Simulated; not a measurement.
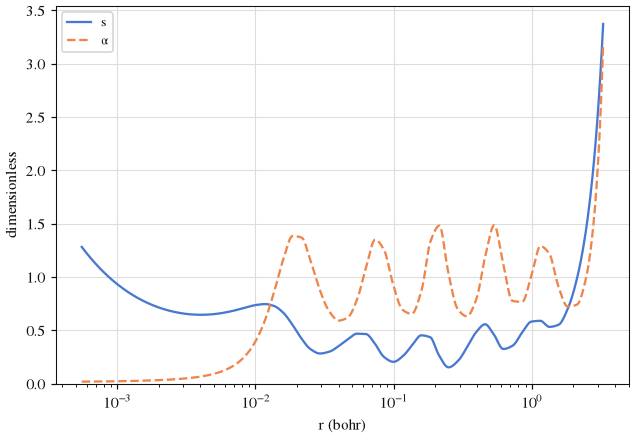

The protactinium ion Pa³⁺; electrons: [Rn] 5f2 (high spin). The calculation used the in-house radial solver at this level: scalar-relativistic Kohn-Sham, B86b exchange with PBE correlation, spin-polarised, spherical densities, finite nucleus.

The plot shows the reduced density gradient s and the kinetic indicator α = (τ − τW)/τunif, the ingredients of GGAs and meta-GGAs.

**Read the plot.**

s starts near 1.28 at the inner end, has maxima between the shells at r = 0.012 bohr (0.75), 0.055 bohr (0.47), 0.16 bohr (0.45), 0.46 bohr (0.56) and 1.1 bohr (0.59), and grows in the tail, to 3.4 at 3.3 bohr. α peaks at r = 0.019 bohr (1.4), 0.074 bohr (1.3), 0.21 bohr (1.5), 0.53 bohr (1.5) and 1.2 bohr (1.3), where shells overlap, and is small where one s orbital dominates. In the tail α rises again, to 3.2 at the end, as it does where the highest occupied level has l > 0.

Cost: the run behind this needed 0.34 s (wall time) on one thread (processor not recorded).
